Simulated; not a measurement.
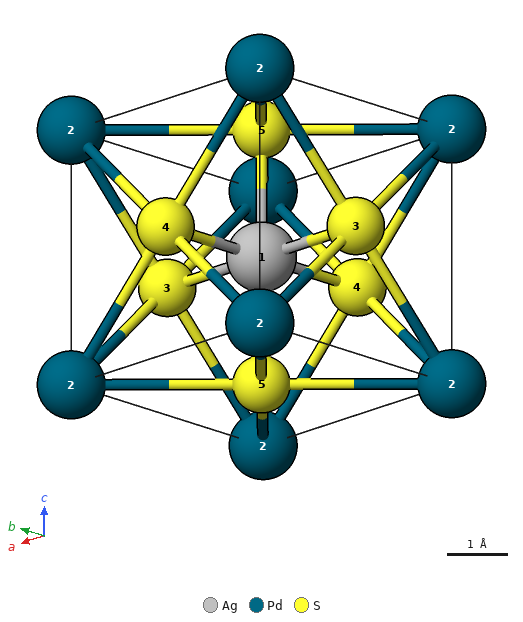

The input geometry (ball-and-stick view of the cell of the calculation, seen at an oblique angle; atoms are numbered from 1 in the order of the input). An atom can appear more than once, as a periodic image.

Run report: AgPdS3, single-point calculation

System: AgPdS3 (5 atoms in the cell).
Method: DFT PBE, scalar-relativistic, plane waves, PAW, spin-polarised.

The structure was made by swapping elements on the sites of another compound; it need not be a known phase. It belongs to a series of runs on one base structure; here: cubic perovskite type (Pm-3m, No. 221). Figures and captions count atoms from 1; the log counts them from 0 in places.

Input:
```yaml
crystal:
  lattice:
    - [4.5124164363, 0.0, 0.0]
    - [0.0, 4.5124164363, 0.0]
    - [0.0, 0.0, 4.5124164363]
  atoms:
    - { symbol: Ag, position: [0.5, 0.5, 0.5], spin: 1.0 }
    - { symbol: Pd, position: [0.0, 0.0, 0.0], spin: 1.0 }
    - { symbol: S, position: [0.0, 0.5, 0.5] }
    - { symbol: S, position: [0.5, 0.0, 0.5] }
    - { symbol: S, position: [0.5, 0.5, 0.0] }
basis:
  ecutwfc: 420
kpoints:
  mp_grid: { grid: [4, 4, 4] }
hamiltonian:
  xc: pbe
scf:
  occupations: { method: gaussian, width: 0.1 }
  lower_state_search: "off"
output:
  forces: true
  stress: true
  eigenvalues: true
  populations: true
magnetization:
  spin_polarized: true
```

Launch command:
```bash
dft run input.yaml --threads 1 --pin off --max-ram 2560MiB --backend cpu --events-out ev --progress --plain --runs-dir out
```

What the program printed:
```
Engine: dft, x86_64-unknown-linux-gnu
Pseudopotentials: kind: paw
Pseudopotential: Ag, paw, valence charge 19, recommended cutoff 420 eV (normal), Ag.paw
Pseudopotential: Pd, paw, valence charge 18, recommended cutoff 420 eV (normal), Pd.paw
Pseudopotential: S, paw, valence charge 6, recommended cutoff 420 eV (normal), S.paw
Functional definition: PBE
  parameter kappa = 0.804
  parameter beta = 0.06672455060314922
  exchange = pbe_x(kappa = kappa, mu = beta*pi^2/3)
  correlation = pbe_c(beta = beta)
Crystal: 5 atoms, lattice volume = 91.881 Å³
Basis set: ecut = 420 eV, 1791 PW (Γ), exchange–correlation on 64×64×64 points (8 copies of the dense FFT grid, shifted against one another)
Bands: 35, of which v1, the nominal top of the filled ones, is band 28 counted from 1 (27 counted from 0)
Symmetry: 48 space group operations
Space group: Pm-3m (ITA 221), of the structure as read, at distance tolerance 4.5e-5 Å
Magnetic group: BNS 221.92 (UNI 1594), of the structure as read, at distance tolerance 4.5e-5 Å
k-points: 10 of 64
Non-local potential: Ag, projectors of the file, l = 0: 3, l = 1: 2, l = 2: 2, l = 3: 1
Non-local potential: Pd, projectors of the file, l = 0: 2, l = 1: 2, l = 2: 2, l = 3: 1
Non-local potential: S, projectors of the file, l = 0: 2, l = 1: 2, l = 2: 2
PAW form: soft (Blöchl's): semilocal exchange-correlation on the pseudo side does not see the compensation charge
PAW one-centre angular grid: Ag, 590 points (default); XC on 64 Gauss nodes
PAW one-centre angular grid: Pd, 590 points (default); XC on 64 Gauss nodes
PAW one-centre angular grid: S, 110 points (default); XC on 64 Gauss nodes
Initial density: superposition of atomic densities (chi_scale 0.1, normalization cell, long waves kept (reshape's long-wave potential 0.01 eV rms))
Starting moments: Σ|m| = 2 μB on 2 of 5 sites
Initial wavefunctions: pseudopotential atomic-orbital guess
Functional: x = pbe(κ = 0.804, μ = 0.2195149727645171), c = pbe(β = 0.06672455060314922)
SCF iter   1: F=—  HF=-17276.229140 eV  |F-HF|=—  |Δ(HF+E_count)|=         —  Δρ=1.75e-1 (↑9.29e-2 ↓1.75e-1)  dr2=1.39e2  dr2_m=2.39e0  M=3.466 μB ∫|m|=3.468 μB  β_m=0.30  ethr=3.10e-3  ⟨swp⟩=6.1  Hψ=2888  notcnv=0
preconditioner: auto → Kerker (q_TF=auto, 2.505 Å⁻¹)  [metal: Δε(μ)=0.064 eV  Ē_g=9.928 eV  σ=0.100 eV  W_gap=0.32  n_scr=26 (ndim 8)  ℏωp=24.2 eV  f_vac=0.000  D(μ)=7.65/eV (n_scr^D=80)]
spin=Collinear: Kerker preconditioning applied to the charge; magnetization (m = ρ↑ − ρ↓) channel mixes plain (no charge-response kernel on spin).
SCF iter   2: F=—  HF=-17264.272527 eV  |F-HF|=—  |Δ(HF+E_count)|=    1.20e1  Δρ=6.58e-2 (↑4.40e-2 ↓6.58e-2)  dr2=6.42e0  dr2_m=1.20e0  M=0.550 μB ∫|m|=0.562 μB  β_m=0.30  ethr=3.10e-3  ⟨swp⟩=3.8  Hψ=1834  notcnv=0  defer=21
SCF iter   3: F=—  HF=-17263.687862 eV  |F-HF|=—  |Δ(HF+E_count)|=   5.85e-1  Δρ=2.79e-2 (↑2.79e-2 ↓2.47e-2)  dr2=8.29e-1  dr2_m=3.63e-1  M=0.984 μB ∫|m|=0.988 μB  β_m=0.30  ethr=3.10e-3  ⟨swp⟩=2.3  Hψ=1199  notcnv=0  defer=43
SCF iter   4: F=—  HF=-17263.607789 eV  |F-HF|=—  |Δ(HF+E_count)|=   8.01e-2  Δρ=1.72e-2 (↑1.66e-2 ↓1.72e-2)  dr2=2.49e-1  dr2_m=2.01e-1  M=0.942 μB ∫|m|=0.949 μB  β_m=0.30  ethr=1.51e-3  ⟨swp⟩=2.4  Hψ=1421  notcnv=0  defer=36
SCF iter   5: F=—  HF=-17263.618408 eV  |F-HF|=—  |Δ(HF+E_count)|=   1.06e-2  Δρ=1.95e-2 (↑1.27e-2 ↓1.95e-2)  dr2=9.07e-2  dr2_m=2.06e-1  M=0.605 μB ∫|m|=0.626 μB  β_m=0.30  ethr=4.52e-4  ⟨swp⟩=1.9  Hψ=881  notcnv=0  defer=36
Mixer restart at iter 5: flushing history
spin-set hold released at iteration 5 (site moments contracting): the magnetisation degrees of freedom join the quasi-Newton model from the next iteration; the mixer history was flushed
SCF iter   6: F=—  HF=-17263.640842 eV  |F-HF|=—  |Δ(HF+E_count)|=   2.24e-2  Δρ=1.23e-2 (↑1.16e-2 ↓1.23e-2)  dr2=1.26e-2  dr2_m=1.17e-1  M=0.580 μB ∫|m|=0.599 μB  β_m=0.59  ethr=1.65e-4  ⟨swp⟩=1.5  Hψ=825  notcnv=0  defer=36
SCF iter   7: F=—  HF=-17263.695483 eV  |F-HF|=—  |Δ(HF+E_count)|=   5.46e-2  Δρ=1.30e-2 (↑4.46e-3 ↓1.30e-2)  dr2=1.75e-1  dr2_m=5.38e-2  M=0.273 μB ∫|m|=0.306 μB  β_m=0.65  ethr=2.29e-5  ⟨swp⟩=2.4  Hψ=1154  notcnv=0  defer=36
SCF iter   8: F=—  HF=-17263.699386 eV  |F-HF|=—  |Δ(HF+E_count)|=   3.90e-3  Δρ=2.58e-3 (↑2.58e-3 ↓1.86e-3)  dr2=1.08e-3  dr2_m=3.97e-3  M=0.155 μB ∫|m|=0.187 μB  β_m=0.82  ethr=2.29e-5  ⟨swp⟩=2.0  Hψ=1307  notcnv=0  defer=36
SCF iter   9: F=—  HF=-17263.702103 eV  |F-HF|=—  |Δ(HF+E_count)|=   2.72e-3  Δρ=1.14e-3 (↑5.63e-4 ↓1.14e-3)  dr2=1.66e-3  dr2_m=3.13e-4  M=0.074 μB ∫|m|=0.089 μB  β_m=0.82  ethr=1.96e-6  ⟨swp⟩=2.0  Hψ=1291  notcnv=0  defer=36
SCF iter  10: F=—  HF=-17263.702202 eV  |F-HF|=—  |Δ(HF+E_count)|=   9.91e-5  Δρ=3.91e-4 (↑3.91e-4 ↓2.71e-4)  dr2=1.68e-4  dr2_m=7.55e-5  M=0.039 μB ∫|m|=0.047 μB  β_m=0.91  ethr=1.96e-6  ⟨swp⟩=2.0  Hψ=1113  notcnv=0  defer=36
SCF iter  11: F=—  HF=-17263.702293 eV  |F-HF|=—  |Δ(HF+E_count)|=   9.03e-5  Δρ=2.27e-4 (↑2.06e-4 ↓2.27e-4)  dr2=1.93e-5  dr2_m=3.72e-5  M=0.031 μB ∫|m|=0.036 μB  β_m=0.95  ethr=3.05e-7  ⟨swp⟩=2.0  Hψ=856  notcnv=0  defer=36
SCF iter  12: F=—  HF=-17263.702377 eV  |F-HF|=—  |Δ(HF+E_count)|=   8.41e-5  Δρ=1.02e-4 (↑4.02e-5 ↓1.02e-4)  dr2=2.94e-5  dr2_m=1.46e-6  M=0.000 μB ∫|m|=0.002 μB  β_m=0.96  ethr=3.52e-8  ⟨swp⟩=3.4  Hψ=1477  notcnv=0  defer=36
SCF iter  13: F=—  HF=-17263.702375 eV  |F-HF|=—  |Δ(HF+E_count)|=   1.63e-6  Δρ=3.54e-5 (↑9.74e-6 ↓3.54e-5)  dr2=2.02e-6  dr2_m=3.25e-7  M=-0.001 μB ∫|m|=0.001 μB  β_m=0.95  ethr=3.52e-8  ⟨swp⟩=1.4  Hψ=680  notcnv=0  defer=36
iter 14 did not close the SCF: its close was put off for a magnetic moment that had not settled (scf_convergence_deferred on its scf_iter line)
SCF iter  14: F=-17263.702375 eV  HF=-17263.702375 eV  |F-HF|=6.91e-10  |Δ(HF+E_count)|=   2.34e-8  Δρ=4.47e-6 (↑3.80e-6 ↓4.47e-6)  dr2=1.69e-8  dr2_m=1.09e-8  M=-0.000 μB ∫|m|=0.000 μB  β_m=0.97  ethr=1.82e-10  ⟨swp⟩=9.2  Hψ=3120  notcnv=0
iter 15 did not close the SCF: its close was put off for a magnetic moment that had not settled (scf_convergence_deferred on its scf_iter line)
SCF iter  15: F=-17263.702375 eV  HF=-17263.702375 eV  |F-HF|=7.28e-9  |Δ(HF+E_count)|=   1.25e-8  Δρ=1.30e-6 (↑9.33e-7 ↓1.30e-6)  dr2=8.50e-9  dr2_m=8.38e-11  M=0.000 μB ∫|m|=0.000 μB  β_m=0.93  ethr=3.07e-11  ⟨swp⟩=2.0  Hψ=2004  notcnv=0
SCF iter  16: F=-17263.702375 eV  HF=-17263.702375 eV  |F-HF|=0.00e0  |Δ(HF+E_count)|=  1.16e-10  Δρ=1.60e-7 (↑1.25e-7 ↓1.60e-7)  dr2=9.14e-11  dr2_m=1.33e-12  M=-0.000 μB ∫|m|=0.000 μB  ethr=1.55e-11  ⟨swp⟩=1.6  Hψ=1561  notcnv=0
WARN: the starting moments were not kept: the SCF closed with an absolute magnetisation of 1.3e-6 μB, where they sum to 2 μB in size (2 sites). That is at most 0.1 of that sum. Measured as dr2_m measures the in/out step, that magnetisation stands 1.3e-13 eV from none, at or under the dr2_threshold of 1.0e-7 eV: it is no larger than a step whose dr2_m would equal this threshold. The system may hold no moment; this SCF shows only that its start led to no more than that. To try another start: raise the starting moments (crystal.atoms[].spin, magnetization.per_species, magnetization.initial_magnetization, or on a non-collinear deck that types none of these the spinor_matrix: blocks that start its atoms; where the total moment is fixed, keep their sum and leave initial_magnetization as it is; typed ones take the place of any that the run laid by itself, positive ones on a crystal's lanthanoids without a Hubbard term where scf.initial_density.shell_occupations: [] is typed) or, if the notice of its spin-set hold's release reads "site moments contracting" or "site moments show no strong build", lengthen the hold (scf.mixing.spin_hold: { on: { confirm: 4 } }). Each may lead to a state that holds a moment. A second SCF, from the converged charge density, with the starting moments and any scf.initial_density.shell_occupations laid on it anew, would have followed, and was not run: the deck does not ask for one (magnetization.retry_lost_moments is false, the default). To let it run, set magnetization.retry_lost_moments: true and run the deck again, where that key's refused combinations let it; where memory then withholds it, that run's warning says so.
SCF 1 converged in 16 iterations: F = -17263.702375 eV  dr2 = 9.14e-11
  greatest PAW one-centre occupation: 1.001 electrons in one spin orbital (limit 2), on the Ag atom at site 0 (counted from 0), in its partial waves of l = 0
```

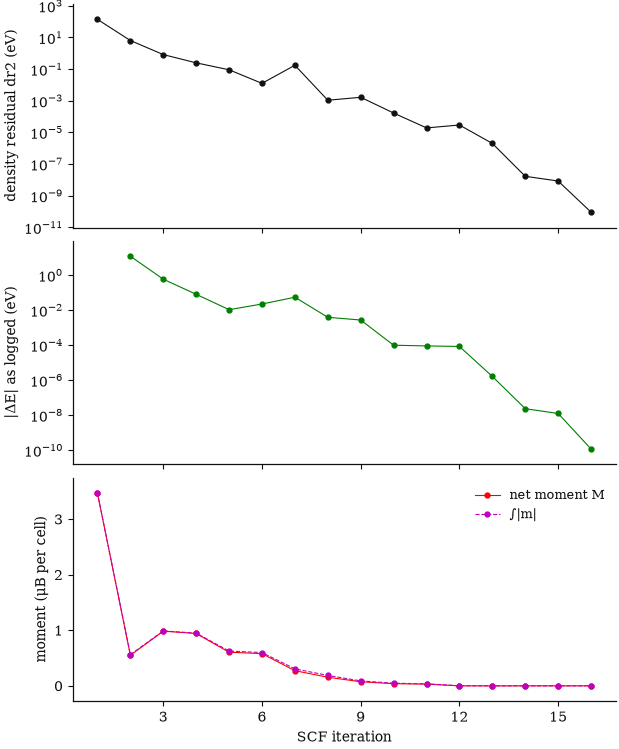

Convergence of the self-consistent field: density residual dr2, size of the energy change and magnetic moment against the SCF iteration. The residual comes down, with one marked jump up, by a factor of about 15, at step 7. The net moment goes from 3.5 to 0.0 μB per cell, and ∫|m| falls to zero.

```
SCF converged after 16 iterations
Magnetization: -0.0000 μB (27.5000 up, 27.5000 down)
Absolute magnetization: 0.0000 μB (∫|ρ↑−ρ↓|, with the PAW one-centre terms)
Spin contamination: 0.0000 ħ² per cell (⟨S²⟩ above its minimum at these occupations)
Per-site moments (μB) at R_I (Å): [(-6.9969698725781e-8, 0.930685889986875), (-1.0454190149306059e-8, 1.316188607928713), (-5.9265251086475015e-8, 0.930685889986875), (-5.9265251049524255e-8, 0.930685889986875), (-5.926525133101829e-8, 0.930685889986875)]
Free energy (F): -17263.702375 eV
Harris-Foulkes:  -17263.702375 eV  (|F-HF|=0.00e0)
Internal energy: -17263.682678 eV  (E = F + TS)
E sigma→0 (E₀):  -17263.692527 eV
Entropy (-TS):   -0.019697 eV (-3.939 meV/atom)
Fermi energy:    10.181042 eV
--- Per-component energies (eV) ---
  E_band       = -626.137695
  E_kinetic    = 1363.127020
  E_local      = -6174.843124  (includes V_loc(G=0)·N_el)
  E_nonlocal   = 387.193441
  E_hartree    = 2629.172380
  E_xc         = -642.918603
  E_vxc        = -706.295209  (∫ρ·V_xc dr)
  E_paw        = -9452.504064  (= ΣΔE_a)
  E_vpaw       = -753.664561  (= ΣTr[D̂ρ^β])
  E_aug_tail   = 0.000495  (compensation charges beyond the density's cutoff)
  E_ewald      = -5372.910223
  E_smearing   = -0.019697  (= −TS)
  E_closure    = 0.000000  (closes the sum)
  Σ components = -17263.702375   (vs F -17263.702375, Δ=0.00e0)
--- Forces (eV/Å), atoms counted from 1 ---
  atom   1  Ag     0.00000000    -0.00000000     0.00000000
  atom   2  Pd     0.00000000     0.00000000     0.00000000
  atom   3  S      0.00000000     0.00000000     0.00000000
  atom   4  S      0.00000000     0.00000000     0.00000000
  atom   5  S      0.00000000     0.00000000    -0.00000000
  max |Σ_I F_I| component: 1.06e-28 eV/Å
--- Stress (GPa, compression-positive) ---
       16.092440       0.000000       0.000000
        0.000000      16.092440       0.000000
        0.000000       0.000000      16.092440
  P = ⅓ Tr σ = 16.0924 GPa (160.924 kbar)
--- Band table (eV; the first three rows and the last of 20) ---
  k-point 0 ↑: bands = ["-83.6902", "-72.9486", "-47.1761", "-47.1761", "-47.1761", "-38.7142", "-38.7142", "-38.7142", "-4.4974", "-2.6470", "-2.6470", "3.8541", "3.8541", "3.8541", "5.0689", "5.0689", "5.0689", "5.4812", "5.4812", "8.8602", "8.8602", "8.8602", "8.8621", "8.8621", "8.9129", "8.9129", "8.9129", "9.5126", "9.5126", "9.5126", "10.8284", "15.1712", "17.6510", "17.6510", "18.6277"]
  k-point 1 ↑: bands = ["-83.6902", "-72.9486", "-47.1764", "-47.1761", "-47.1761", "-38.7144", "-38.7142", "-38.7142", "-4.2338", "-2.6325", "-2.6244", "2.9449", "3.6432", "3.6432", "3.8617", "5.3041", "5.3041", "5.5102", "6.8578", "7.8274", "8.4248", "8.4248", "8.8125", "8.8568", "9.2061", "9.2061", "9.3519", "9.8080", "9.8490", "9.8490", "12.0172", "16.5569", "16.8884", "18.1386", "18.1386"]
  k-point 2 ↑: bands = ["-83.6902", "-72.9486", "-47.1768", "-47.1761", "-47.1761", "-38.7145", "-38.7142", "-38.7142", "-3.9075", "-2.6447", "-2.6016", "1.8784", "3.4840", "3.4840", "3.8693", "5.4711", "5.4711", "5.5472", "6.8693", "7.3536", "8.4797", "8.4797", "8.8533", "8.9310", "8.9310", "9.0211", "9.2709", "10.1302", "10.2968", "10.2968", "14.2923", "15.0285", "17.6157", "17.6157", "18.6123"]
  k-point 9 ↓: bands = ["-83.6901", "-72.9486", "-47.1768", "-47.1768", "-47.1768", "-38.7145", "-38.7145", "-38.7145", "-2.4423", "-2.4423", "-2.4423", "1.8490", "1.8490", "2.2109", "2.9468", "2.9468", "2.9468", "7.4749", "7.4749", "7.4749", "8.9947", "8.9947", "8.9947", "9.0574", "9.0574", "10.6313", "10.6313", "10.6313", "11.0254", "13.4003", "13.4003", "17.0091", "17.0091", "17.0091", "19.8093"]
--- Löwdin populations: 5 sites ---
  site symbol       q [e]    m [muB]
     0     Ag     18.0313    -0.0000
     1     Pd     17.2145    -0.0000
     2      S      6.4523    -0.0000
     3      S      6.4523    -0.0000
     4      S      6.4523    -0.0000
  spilling = 0.007223 (of n_electrons = 55.000000)
```

File populations.tsv:
```
# site	symbol	l	j	q_up	q_dn
# orbitals = lowdin
# n_electrons = 55.000000
# spilling = 0.007223
0	Ag	0_4S	-	0.991960	0.991960
0	Ag	0_5S	-	0.318337	0.318337
0	Ag	1_4P	-	2.996469	2.996469
0	Ag	2_4D	-	4.708893	4.708893
1	Pd	0_4S	-	0.999419	0.999419
1	Pd	1_4P	-	2.999627	2.999627
1	Pd	2_4D	-	4.608185	4.608185
2	S	0_3S	-	0.942810	0.942810
2	S	1_3P	-	2.283349	2.283349
3	S	0_3S	-	0.942810	0.942810
3	S	1_3P	-	2.283349	2.283349
4	S	0_3S	-	0.942810	0.942810
4	S	1_3P	-	2.283349	2.283349
```

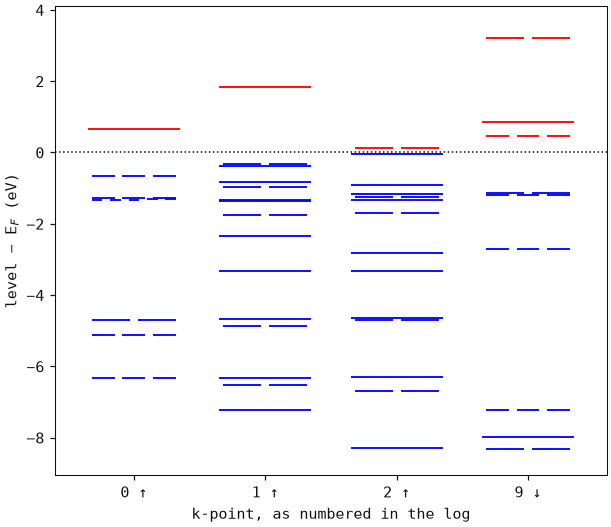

Kohn–Sham levels near the Fermi level (dotted) at the few k-points that the log prints; levels within 0.02 eV of each other stand side by side. The system is metallic on the full mesh.

Results in brief:

```json
{"quantity": "outcome", "value": "converged"}
{"quantity": "space group (tolerance 0.01 Å)", "value": "Pm-3m (221)"}
{"quantity": "electrons treated", "value": "55"}
{"quantity": "free energy", "value": "−17263.7024 eV"}
{"quantity": "Fermi energy", "value": "10.181 eV"}
{"quantity": "gap on the k-point mesh", "value": "none (metallic)"}
{"quantity": "net moment of the cell", "value": "0.00 μB"}
{"quantity": "integrated absolute moment", "value": "0.00 μB"}
{"quantity": "pressure", "value": "16.09 GPa"}
{"quantity": "largest force (length of the vector)", "value": "under 0.001 eV/Å"}
{"quantity": "hardware", "value": "1 thread of Oxide Virtual Turin-like (Zen 5), 32 GiB of memory available, shared host"}
{"quantity": "wall time", "value": "8.6 s"}
{"quantity": "peak memory", "value": "0.41 GiB"}
```

Remarks:

Warnings of the run: some starting moments were not kept. The cell is under a pressure of 16.1 GPa at this level, so it is not at its equilibrium volume.
